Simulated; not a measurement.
# 2H-MoSSe 6 layers, 2H (AA') from above and from the side

2H-MoSSe 6 layers, 2H (AA'); a = 3.213 Å in the plane. The picture shows the structure after relaxing cell and atoms with PBE with D3(BJ) dispersion.

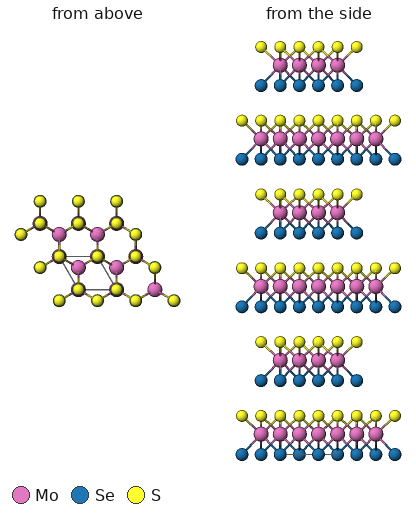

Six layers lie on one another. The gap between them, from the highest nuclei of one to the lowest of the next, measures 2.95 or 2.96 Å, and no bonds cross it. The closest atoms on its two sides are 3.50 Å apart. Each Mo has three Se and three S neighbours, 2.40–2.52 Å away, at the corners of a trigonal prism. Seen from above, the lower neighbours of Mo hide right under the upper ones, as in any trigonal prism that stands upright.

Cost of the run (cell relaxation, PBE-D3(BJ), MoSeS, 18 atoms, k-mesh 12×12×1, cutoff 420 eV): 57 min of wall time on 4 threads of Arm Neoverse N1, shared host.
